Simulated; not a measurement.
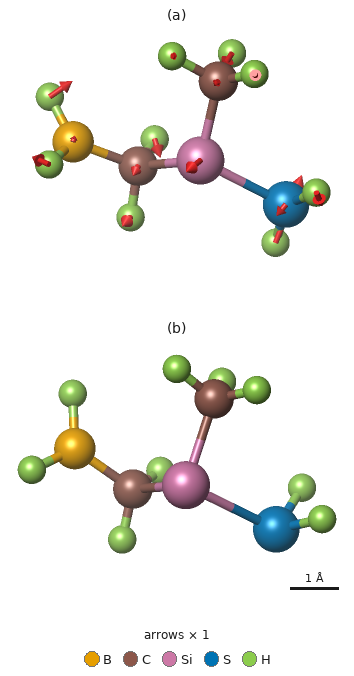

The structure of C$_{2}$H$_{9}$BSSi before (top) and after (bottom) a relaxation, at one scale. The red arrows give the displacements, at their true length.

Style: ball-and-stick. Shown at a tilt.

The run was meant to prepare an end point of a later path (hydrogen shift) calculation, from a guessed geometry; whether the relaxed structure still is that end point isn't judged here.

Computed with RKS r2SCAN-D4/6-31G* in the program. Settings: no spin polarisation; force threshold 0.02 eV/Å; at most 50 steps.

> Describe what moved and what it gained.

The largest move after the best rigid fit is that of an H atom, 1.56 Å. Largest moves by element: H 1.56 Å, Si 0.61 Å, S 0.33 Å, C 0.29 Å, B 0.14 Å. Among the contacts that change: S–Si 2.176 → 2.462 Å, C–Si 1.777 → 1.928 Å, C–Si 1.878 → 1.987 Å, C–H 1.192 → 1.102 Å. Among the angles between lasting bonds that change: H–S–H 150.3° → 92.8°, C–Si–S 108.2° → 90.7°, C–Si–C 112.4° → 99.2°. Among other motions, groups turn about B–C by about 25°. The energy falls by 73.7 kcal/mol in 21 accepted moves (24 points after the start). Largest force component: 3.9 eV/Å at the start, 0.013 eV/Å at the end. The line search rejected the trial steps at points 10, 18, 20 of the run, counted from 0. The run took 99 s on 2 threads of AMD EPYC 7B13 (Zen 3), on a shared host, peak memory 0.2 GiB.
